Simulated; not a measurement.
# Electrostatic potential of S/Pt(111)

A slab of S/Pt(111) between vacuum on both sides (PBE, 6 × 6 k-points in the plane). The curve is the electrostatic potential energy of an electron, averaged over planes parallel to the surface; zero is the Fermi level.

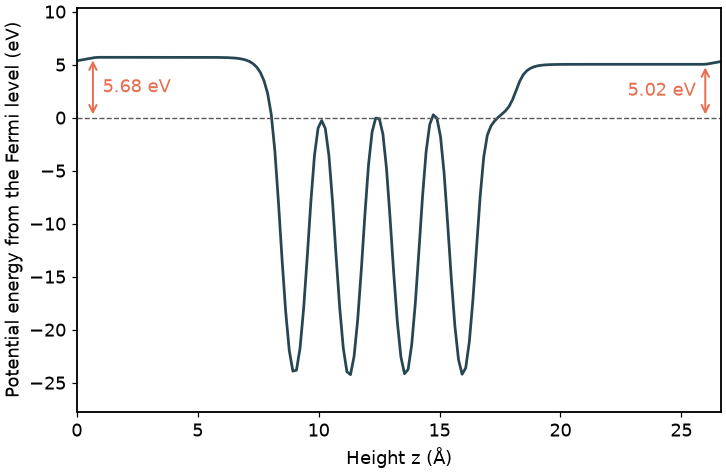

Away from the slab the potential is flat, and its height above the Fermi level is the work function: 5.02 eV on the upper face and 5.68 eV on the lower one. The difference of 0.66 eV is the step that the slab's dipole makes between its two sides. The kink at the cell's edge is the counter-step of the dipole correction. There is one S atom to 26.6 Å² of surface. S sits on the upper face alone, in fcc hollows; whether it would rather sit elsewhere isn't told here. The lower face is bare. Near the atoms the curve depends on how their cores are smoothed; only its flat parts count here. With so few layers the work function can still change by about a tenth of an eV as the slab grows.

Values given without a source come from calculations.

Measured cost: 66 s on 4 threads of Intel Xeon 6975P-C (Granite Rapids), shared host (relaxation of atoms and DOS, PBE, Pt16S, 17 atoms, k-mesh 6×6×1, cutoff 420 eV).
